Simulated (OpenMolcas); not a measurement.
A ladder of methods for C2H6In (SMILES C[In]C)

C2H6In: 9 atoms, total charge 0, spin state doublet. As SMILES, `C[In]C`. The coordinates come from a PBE0-D4/def2-TZVP relaxation.

Quantity: the vertical energy of the quartet above the doublet, in eV. The values are calculated.

```
                            level           kind     program  value (eV)  CPU time (all runs)
   UHF/def2-SVPD (core potential)   Hartree–Fock  OpenMolcas        3.36                 76 s
USVWN5/def2-SVPD (core potential)            LDA  OpenMolcas        4.02              2.9 min
 UBLYP/def2-SVPD (core potential)            GGA  OpenMolcas        3.90              4.3 min
  UPBE/def2-SVPD (core potential)            GGA  OpenMolcas        3.85              4.5 min
UM06-L/def2-SVPD (core potential)       meta-GGA  OpenMolcas        4.08              6.2 min
 UTPSS/def2-SVPD (core potential)       meta-GGA  OpenMolcas        3.73              6.2 min
UB3LYP/def2-SVPD (core potential)  global hybrid  OpenMolcas        3.91              4.4 min
```

Spin-orbit coupling, which can split open shells on such heavy atoms by tenths of an eV, is left out. The values span 3.36 to 4.08 eV. CPU times are rough (shared hosts): they show what a rung costs within a factor of a few.

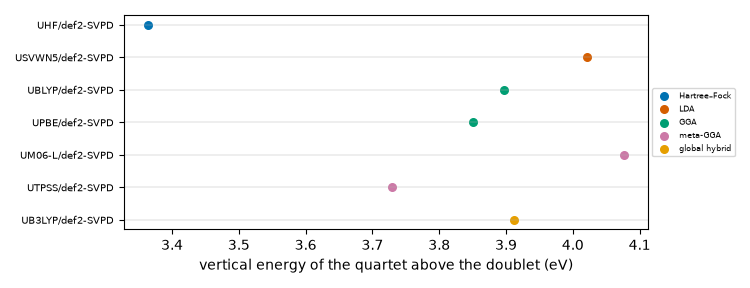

The values of the table, level by level.

Timing: 14 timed runs behind this (inputs of 9 atoms) took 33 s to 3.4 min of wall time each (median 2.2 min), on one thread of Intel Xeon Platinum 8259CL (Skylake/Cascade Lake). Launch command of the longest: `pymolcas job.inp > job.log`. The machines were shared with other jobs, which can slow a run.
